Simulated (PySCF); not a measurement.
# doublet GeO+: levels of theory compared

We compute a comparison of 6 runs (UHF/STO-3G, UB2PLYP/cc-pVTZ, UB3LYP/cc-pVTZ, UBLYP/cc-pVTZ, UM06-2X/cc-pVTZ, USCS-MP2/cc-pVTZ) of doublet GeO+. 

Program for the calculation: PySCF 2.14.0.

9 further runs of the same task are left out: 4 that didn't finish, 5 set aside as unsound or not needed.

**1. The structure to begin with**

The species is GeO+ (2 atoms), meant as a doublet with charge +1. SMILES of the parent species: `[O]=[Ge]`. Geometry: a GFN2-xTB relaxation, a rough one for these elements and not checked as a minimum. That shape belongs to the parent species and isn't relaxed for this state.

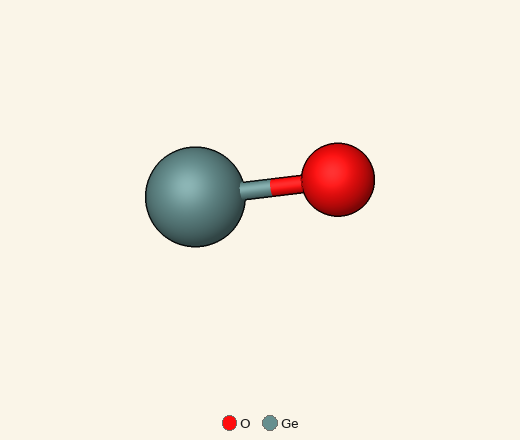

Viewed from a chosen angle; oxygen red, germanium teal.

**2. A single-point energy at UHF/STO-3G (run 1)**

calc.py

```python
from pyscf import gto, scf

mol = gto.M(
    atom='O 0.000000 0.000000 0.000000; Ge 0.000000 0.000000 1.576490',
    spin=1,
    max_memory=1860,
    charge=1,
    basis='sto-3g',
    verbose=3,
)

mf = scf.UHF(mol)
mf.conv_tol = 1e-10
mf.kernel()
if not mf.converged:
    mf = mf.newton().run(mf.mo_coeff, mf.mo_occ)

energy = mf.e_tot
print('E = %.10f Eh' % energy)
```

The run is started by

```
$ OMP_NUM_THREADS=1 python calc.py
```

What it wrote:

```text
converged SCF energy = -2125.32532568701  <S^2> = 0.80187131  2S+1 = 2.0512156
E = -2125.3253256870 Eh
```

It took 0.61 s on 1 thread of Arm Neoverse V2, shared host; peak memory 0.099 GiB.

**3. A single-point energy at UB2PLYP/cc-pVTZ (run 2)**

job.py

```python
from pyscf import gto, dft, mp

mol = gto.M(
    atom='''
O      0.000000     0.000000     0.000000
Ge     0.000000     0.000000     1.576490
''',
    max_memory=1860,
    basis='cc-pvtz',
    charge=1,
    spin=1,
    verbose=4,
)

ks = dft.UKS(mol, xc='0.53*HF + 0.47*B88, 0.73*LYP')
ks.conv_tol = 1e-10
ks.grids.level = 5
ks.kernel()
if not ks.converged:
    ks = ks.newton().run(ks.mo_coeff, ks.mo_occ)

pt = mp.MP2(ks, frozen=10).run()
e_final = ks.e_tot + 0.27 * pt.e_corr
print('PT2 part  %.8f' % (0.27 * pt.e_corr))
print(f'total energy: {e_final:.8f} hartree')
```

The run is started by

```
$ OMP_NUM_THREADS=1 python job.py
```

What it wrote:

```text
PySCF version 2.14.0

[INPUT] num. atoms = 2
[INPUT] num. electrons = 39
[INPUT] charge = 1
[INPUT] spin (= nelec alpha-beta = 2S) = 1
[INPUT] symmetry False subgroup None
[INPUT] Mole.unit = angstrom
[INPUT] Symbol           X                Y                Z      unit          X                Y                Z       unit  Magmom
[INPUT]  1 O      0.000000000000   0.000000000000   0.000000000000 AA    0.000000000000   0.000000000000   0.000000000000 Bohr   0.0
[INPUT]  2 Ge     0.000000000000   0.000000000000   1.576490000000 AA    0.000000000000   0.000000000000   2.979134338116 Bohr   0.0

nuclear repulsion = 85.9310024139195
number of shells = 19
number of NR pGTOs = 153
number of NR cGTOs = 73
basis = cc-pvtz
ecp = {}

[... 36 lines left out ...]
WARN: HOMO -0.325944211931017 >= LUMO -0.325944211931013
[... 58 lines left out ...]
converged SCF energy = -2151.34018690789  <S^2> = 0.77137275  2S+1 = 2.0212598
[... 1 line left out ...]
******** <class 'pyscf.mp.ump2.UMP2'> ********
nocc = (np.int64(10), np.int64(9)), nmo = (63, 63)
frozen orbitals 10
E(UMP2) = -2151.78787039306  E_corr = -0.447683485165729
E(SCS-UMP2) = -2151.7672221815  E_corr = -0.427035273613895
E_corr(same-spin) = -0.127136432982669
E_corr(oppo-spin) = -0.32054705218306
PT2 part  -0.12087454
total energy: -2151.46106145 hartree
```

It took 12 s on 1 thread of Arm Neoverse V2, shared host; peak memory 0.35 GiB.

Run 3 isn't shown in full; the table further down has it.

**4. The energy at UBLYP/cc-pVTZ (run 4)**

input.py

```python
from pyscf import gto, dft

system = gto.M(
    atom=[
    ('O', (0.000000, 0.000000, 0.000000)),
    ('Ge', (0.000000, 0.000000, 1.576490)),
],
    charge=1,
    spin=1,
    verbose=3,
    basis='cc-pvtz',
    max_memory=1860,
)

ks = dft.UKS(system)
ks.xc = 'blyp'
ks.conv_tol = 1e-10
ks.grids.level = 5
ks.kernel()
if not ks.converged:
    ks = ks.newton().run(ks.mo_coeff, ks.mo_occ)

e_final = ks.e_tot
print('E(%s) = %.9f' % ('BLYP', e_final))
```

The run is started by

```
$ OMP_NUM_THREADS=1 python input.py
```

What it wrote:

```text
WARN: HOMO -0.297405671918105 >= LUMO -0.297405671918106

converged SCF energy = -2151.9620971501  <S^2> = 0.75390805  2S+1 = 2.0039042
E(BLYP) = -2151.962097150
```

Wall time 11 s (1 thread of Arm Neoverse V2, shared host); peak memory 0.34 GiB.

Run 5 isn't shown in full; the table further down has it.

**5. A single-point energy at USCS-MP2/cc-pVTZ (run 6)**

input.py

```python
from pyscf import gto, mp

molecule = gto.Mole()
molecule.atom = [
    ('O', (0.000000, 0.000000, 0.000000)),
    ('Ge', (0.000000, 0.000000, 1.576490)),
]
molecule.basis = 'cc-pvtz'
molecule.max_memory = 1860
molecule.charge = 1
molecule.verbose = 4
molecule.spin = 1
molecule.build()

myscf = molecule.UHF()
myscf.conv_tol = 1e-10
myscf.kernel()
if not myscf.converged:
    myscf = myscf.newton().run(myscf.mo_coeff, myscf.mo_occ)

pt = mp.MP2(myscf, frozen=10).run()
energy = myscf.e_tot + 1.2 * pt.e_corr_os + pt.e_corr_ss / 3
print('E = %.10f Eh' % energy)
```

The run is started by

```
$ OMP_NUM_THREADS=1 python input.py
```

What it wrote:

```text
PySCF version 2.14.0

[INPUT] num. atoms = 2
[INPUT] num. electrons = 39
[INPUT] charge = 1
[INPUT] spin (= nelec alpha-beta = 2S) = 1
[INPUT] symmetry False subgroup None
[INPUT] Mole.unit = angstrom
[INPUT] Symbol           X                Y                Z      unit          X                Y                Z       unit  Magmom
[INPUT]  1 O      0.000000000000   0.000000000000   0.000000000000 AA    0.000000000000   0.000000000000   0.000000000000 Bohr   0.0
[INPUT]  2 Ge     0.000000000000   0.000000000000   1.576490000000 AA    0.000000000000   0.000000000000   2.979134338116 Bohr   0.0

nuclear repulsion = 85.9310024139195
number of shells = 19
number of NR pGTOs = 153
number of NR cGTOs = 73
basis = cc-pvtz
ecp = {}

[... 85 lines left out ...]
converged SCF energy = -2149.92981341983  <S^2> = 0.79450977  2S+1 = 2.0440252
[... 1 line left out ...]
******** <class 'pyscf.mp.ump2.UMP2'> ********
nocc = (np.int64(10), np.int64(9)), nmo = (63, 63)
frozen orbitals 10
E(UMP2) = -2150.26814348412  E_corr = -0.33833006428907
E(SCS-UMP2) = -2150.25527664293  E_corr = -0.325463223105005
E_corr(same-spin) = -0.0929225238944752
E_corr(oppo-spin) = -0.245407540394595
E = -2150.2552766429 Eh
```

Wall time 2.2 s (1 thread of Arm Neoverse V2, shared host); peak memory 0.16 GiB.

**6. The series**

| run | level | frozen core orbitals | integration grid | energy (Eh) | HOMO energy (eV) | LUMO energy (eV) | ⟨S²⟩ | wall time |
| --- | --- | --- | --- | --- | --- | --- | --- | --- |
| 1 | UHF/STO-3G | – | – | -2125.325326 | -18.29 | -4.53 | 0.802 | 0.61 s |
| 2 | UB2PLYP/cc-pVTZ | 10 | 5 | -2151.461061 | -18.89 | -11.55 | 0.771 | 12 s |
| 3 | UB3LYP/cc-pVTZ | – | 5 | -2151.935619 | -17.16 | -13.98 | 0.758 | 11 s |
| 4 | UBLYP/cc-pVTZ | – | 5 | -2151.962097 | -15.79 | -14.87 | 0.754 | 11 s |
| 5 | UM06-2X/cc-pVTZ | – | 5 | -2151.865569 | -18.65 | -12.44 | 0.770 | 23 s |
| 6 | USCS-MP2/cc-pVTZ | 10 | – | -2150.255277 | -20.88 | -7.75 | 0.795 | 2.2 s |

**7. Summary of results**

| quantity | value |
| --- | --- |
| run 6: total energy | -2150.25528 Eh |
| run 6: HOMO energy (Hartree–Fock orbitals) (highest over α and β) | -20.88 eV |
| run 6: LUMO energy (Hartree–Fock orbitals) (lowest over α and β) | -7.75 eV |
| run 6: correlation energy (10 core orbitals frozen) | -325.5 mEh |
| run 6: ⟨S²⟩ of the reference determinant | 0.795 |

What this shows: Totals of different functionals can't be ranked against each other. In run 1 the basis is minimal, so the values are rough. All runs together took 60 s, the longest 23 s.
